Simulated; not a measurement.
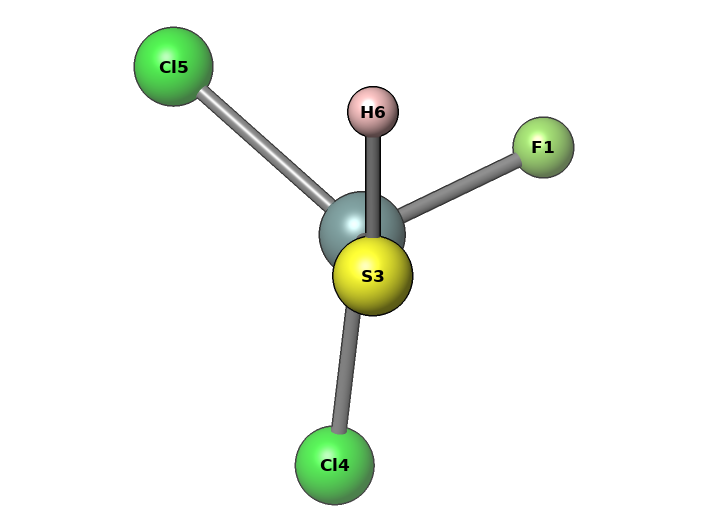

Ge2 lies behind S3. The molecule seen nearly along the S3–Ge2 bond, S3 in front. Distant atoms are faded towards the background colour. The computed structure is the end point of a PBE0-D4/def2-TZVP optimisation.

Question: What is the torsion angle H6–S3–Ge2–Cl4? The sign is positive where the front bond must turn clockwise to cover the back bond.

Answer: −174°, antiperiplanar (anti).

A run of the PBE0-D4/def2-TZVP relaxation behind this (6 atoms in its input) took 51 s of wall time on 4 threads of Arm Neoverse V1. The host was shared, and the program was a development build.
